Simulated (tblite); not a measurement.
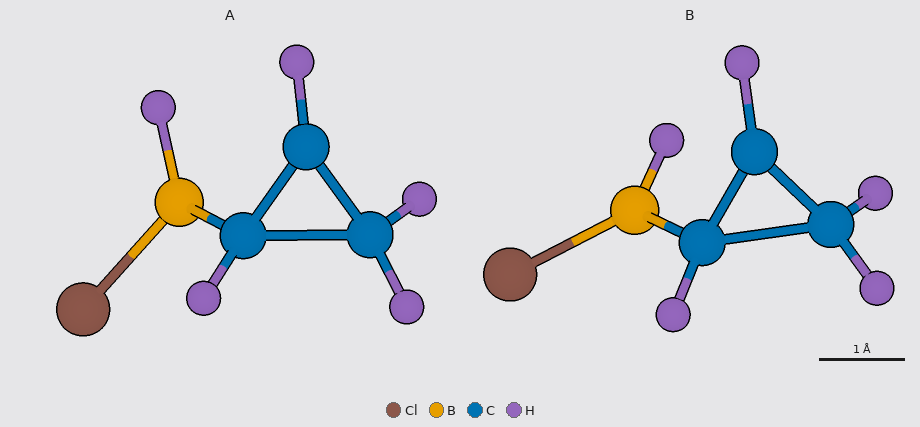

Two geometries of C3H5BCl (multiplicity 2), drawn at one scale. One is the start of a relaxation, the other its converged end. A ball-and-stick model, seen at a tilt.

These are results of GFN2-xTB geometry optimisation, gas phase in tblite 0.8.0, not measurements. 

Which geometry has the lower energy?

Structure B is the relaxed one. An H atom moves most after the best rigid fit: 0.82 Å. By element the largest moves are H 0.82 Å, Cl 0.69 Å, C 0.16 Å, B 0.11 Å. Some distances before and after: B–Cl 1.859 → 1.700 Å, C–C 1.512 → 1.444 Å, C–C 1.526 → 1.477 Å, C–H 1.112 → 1.069 Å. Among the angles between lasting bonds that change: C–C–H 111.3° → 130.7°, C–C–H 117.7° → 131.7°, C–C–H 113.2° → 120.1°. The energy falls by 0.786 eV in 61 geometry steps. Cost: 0.24 s on 1 thread of Arm Neoverse V1, with other jobs on the host.
